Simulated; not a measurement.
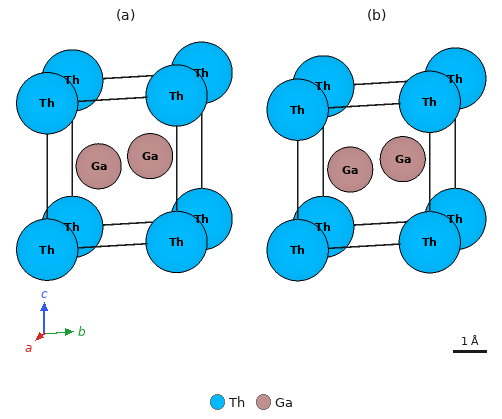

The structure of a crystal of ThGa₂ (built on the AlB2 type) (coarse preliminary run) before (left) and after (right) a relaxation, at one scale.

A spheres-only model of the cell of the calculation, seen slightly off an axis.

Method: DFT PBEsol, scalar-relativistic, plane waves, PAW. (plane-wave cutoff 420 eV; k-point mesh 6 × 6 × 4; occupations gaussian; smearing width 0.05 eV; no spin polarisation; cell relaxed at fixed volume; force threshold 0.04 eV/Å; at most 40 steps)

Describe what moved and what it gained.

The atoms keep their places relative to the cell (all moves are under 0.005 Å). The drawn cell changes at constant volume: a = b 4.263 → 4.352 Å (+2.1 %), c 4.616 → 4.428 Å (−4.1 %). Among the contacts that change: Ga–Ga 2.461 → 2.513 Å, Ga–Th 3.374 → 3.349 Å. The space group stays P6/mmm (No. 191). Over 1 accepted move (2 points after the start) the energy falls by 21.0 meV per atom. All forces vanish by symmetry, so only the cell relaxes. Pressure: −8.54 GPa at the start and −9.12 GPa at the end. The SCF was repeated once at an unchanged geometry on a basis and grid sized afresh for the cell, which shifted the energy by less than 0.05 meV per atom at most.

A run of the PBEsol fixed-volume relaxation behind this (3 atoms in its input) took 2 s on 4 threads of Intel Xeon Platinum 8375C (Ice Lake), with a peak memory of 0.48 GiB. The command was `dft run input.yaml --threads 4 --pin off --max-ram 8192MiB --backend cpu --events-out ev --progress --plain --runs-dir out`. The host was shared, and the program was a development build.
